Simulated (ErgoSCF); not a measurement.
# AlNH4 (AlH2(NH2)): levels of theory compared

Wanted: a comparison of 5 runs (HF/def2-SVP, B3LYP/6-31G*, CAM-B3LYP/6-31G**, PBE0/def2-SVP, PBE/def2-TZVP) of AlNH4 (AlH2(NH2)). 

The calculation is run with ErgoSCF 3.8.

**1. The structure to begin with**

AlNH4: 6 atoms, total charge 0, spin state singlet. SMILES: `[H][Al]([H])[NH2]`. Geometry: a GFN2-xTB relaxation, a rough one for these elements and not checked as a minimum.

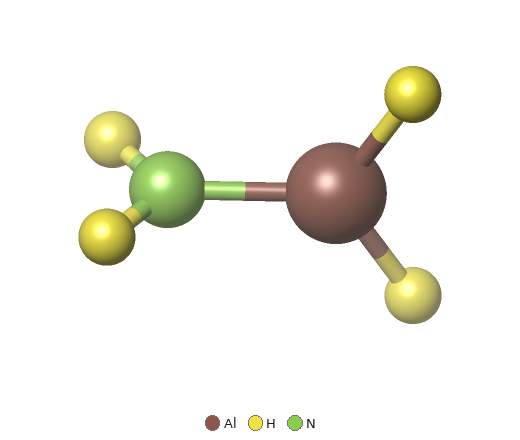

Viewed from a chosen angle; aluminium brown, hydrogen yellow, nitrogen green.

**2. The energy at HF/def2-SVP (run 1)**

The input, input.xyz:

```xyz
6

Al     0.411220     0.709780     0.004090
H      1.951140     0.754090     0.040220
H     -0.317540     2.068550    -0.020570
N     -0.477760    -0.827010    -0.006690
H     -0.803830    -1.337930    -0.819770
H     -0.763230    -1.367490     0.802720
```

The input, run.inp:

```
set_nthreads(1)
molecule "input.xyz"
spin_polarization = 0
basis = "def2-SVP"
tmpdir = "."
scf.use_diagonalization = 1
scf.max_number_of_iterations = 120
scf.output_mulliken_pop = 1
run "HF"
```

The basis set def2-SVP is read from a file made from the Basis Set Exchange's data (not shown).

Started as:

```sh
$ ergo run.inp
```

The log of the run:

```text
[...]
INSC SCF_general constructor, number of basis functions: 52
[...]
INSC Energy   1 =       -111.54122888312
[...]
INDE E_LUMO =          0.05992533268
[...]
INSC Energy  15 =       -298.58085836247  ( diff     -0.000000000001023 )
[...]
RESC CONVERGED after  15 iterations.
RESC FINAL ENERGY:       -298.58085836247
[...]
INSC SCF: dipole_moment_x [atomic units] =      -0.28202745
INSC SCF: dipole_moment_y [atomic units] =      -0.48518128
INSC SCF: dipole_moment_z [atomic units] =      -0.00324142
[...]
```

Wall time 5.4 s (1 thread of Arm Neoverse V2, shared host); peak memory 0.26 GiB.

**3. A single-point energy at B3LYP/6-31G(d) (spherical functions) (run 2)**

The input, job.ego:

```
set_nthreads(1)
molecule_inline
Al     0.77709318     1.34128981     0.00772898
H      3.68712023     1.42502357     0.07600478
H     -0.60006363     3.90899298    -0.03887167
N     -0.90283555    -1.56282240    -0.01264227
H     -1.51901855    -2.52832127    -1.54914079
H     -1.44229567    -2.58418158     1.51692095
EOF
scf.use_diagonalization = 1
XC.radint = 1e-11
basis = "6-31G*"
tmpdir = "."
XC.sparse_mode = 0
scf.output_mulliken_pop = 1
charge = 0
scf.max_number_of_iterations = 120
spin_polarization = 0
XC.angint = 41
run "B3LYP-G"
```

The basis set 6-31G* is read from a file made from the Basis Set Exchange's data (not shown).

Started as:

```sh
$ ergo job.ego
```

The log of the run:

```text
[...]
INDF Weighted mixed functional:
[...]
INSC Energy   1 =       -144.05830679541
[...]
INDE E_LUMO =         -0.04945593862
[...]
INSC Energy  16 =       -299.58343340675  ( diff      0.000000000000966 )
[...]
RESC CONVERGED after  16 iterations.
RESC FINAL ENERGY:       -299.58343340675
[...]
INSC SCF: dipole_moment_x [atomic units] =      -0.27016453
INSC SCF: dipole_moment_y [atomic units] =      -0.46471531
INSC SCF: dipole_moment_z [atomic units] =      -0.00282990
[...]
```

It took 6.6 s on 1 thread of Arm Neoverse V2, shared host; peak memory 0.26 GiB.

Runs 3 to 4 aren't shown in full; the table further down has their settings and results.

**4. The energy at PBE/def2-TZVP (run 5)**

The input, input.ego:

```
set_nthreads("env")
XC.radint = 1e-11
XC.sparse_mode = 0
tmpdir = "."
basis = "def2-TZVP"
scf.use_diagonalization = 1
scf.max_number_of_iterations = 120
scf.output_mulliken_pop = 1
XC.angint = 41
molecule_inline Angstrom
Al 0.411220 0.709780 0.004090
H  1.951140 0.754090 0.040220
H  -0.317540 2.068550 -0.020570
N  -0.477760 -0.827010 -0.006690
H  -0.803830 -1.337930 -0.819770
H  -0.763230 -1.367490 0.802720
EOF
run "PBE"
```

The basis set def2-TZVP is read from a file made from the Basis Set Exchange's data (not shown).

Started as:

```sh
$ ergo input.ego
```

The log of the run:

```text
[...]
INDF Weighted mixed functional:
[...]
INSC Energy   1 =        -96.45586575162
[...]
INDE E_LUMO =         -0.07301956900
[...]
INSC Energy  28 =       -299.40272573814  ( diff      0.000000000000114 )
[...]
RESC CONVERGED after  28 iterations.
RESC FINAL ENERGY:       -299.40272573814
[...]
INSC SCF: dipole_moment_x [atomic units] =      -0.25531354
INSC SCF: dipole_moment_y [atomic units] =      -0.43944313
INSC SCF: dipole_moment_z [atomic units] =      -0.00293369
[...]
```

It took 44 s on 1 thread of Arm Neoverse V2, shared host; peak memory 0.26 GiB.

**5. Overview of the runs**

```csv
run,level,integration grid,radint,energy (Eh),dipole moment (D),wall time
1,HF/def2-SVP,–,–,-298.580858,1.43,5.4 s
2,B3LYP/6-31G* (spherical functions),Turbo,1e-11,-299.583433,1.37,6.6 s
3,CAM-B3LYP/6-31G** (spherical functions),Turbo,1e-11,-299.542829,1.33,9 s
4,PBE0/def2-SVP,Turbo,1e-11,-299.278677,1.48,7.2 s
5,PBE/def2-TZVP,Turbo,1e-11,-299.402726,1.29,44 s
```

**6. What came out**

| quantity | value |
| --- | --- |
| run 5: total energy | -299.40273 Eh |
| run 5: dipole moment | 1.29 D |

What this shows: The dipole moment (its size) runs from 1.29 D (PBE/def2-TZVP) to 1.48 D (PBE0/def2-SVP). The two ends differ in method and basis. Totals of different functionals can't be ranked against each other. All runs together took 72 s, the longest 44 s.
